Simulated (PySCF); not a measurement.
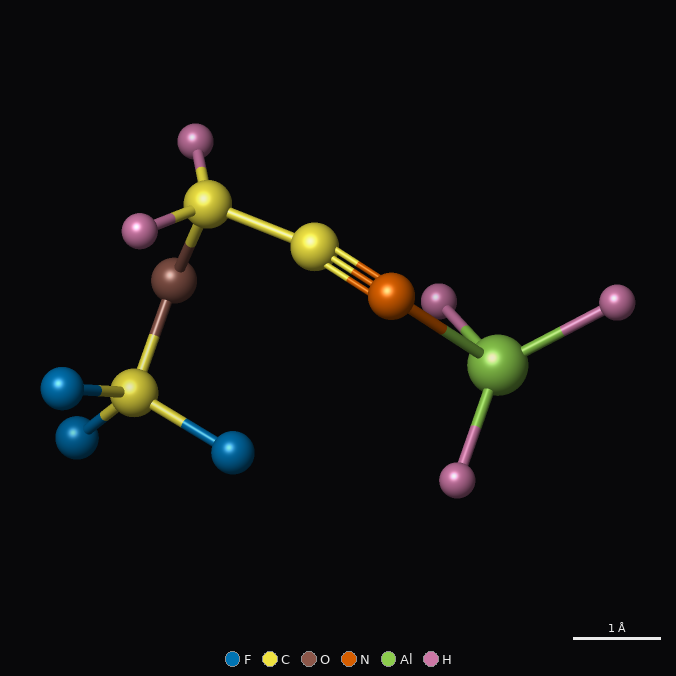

Double and triple bonds are drawn as two and three sticks.

Geometry: a frame of a GFN2-xTB molecular-dynamics simulation, not a minimum.

Description:

It has 14 atoms: 3 carbon, 5 hydrogen, 1 aluminium, 3 fluorine, 1 nitrogen and 1 oxygen (C3H5AlF3NO). SMILES: `FC(F)(F)OCC#[N+][AlH3-]`. Among its groups: ether, C–F bond. Coordination, clear cases only: 1 C tetrahedral; 1 O bent; 1 N bent.

Cost: the PBE0/pcSseg-1 NMR shielding run behind this (14 atoms in its input) needed 64 s (wall time) on one thread (processor not recorded).
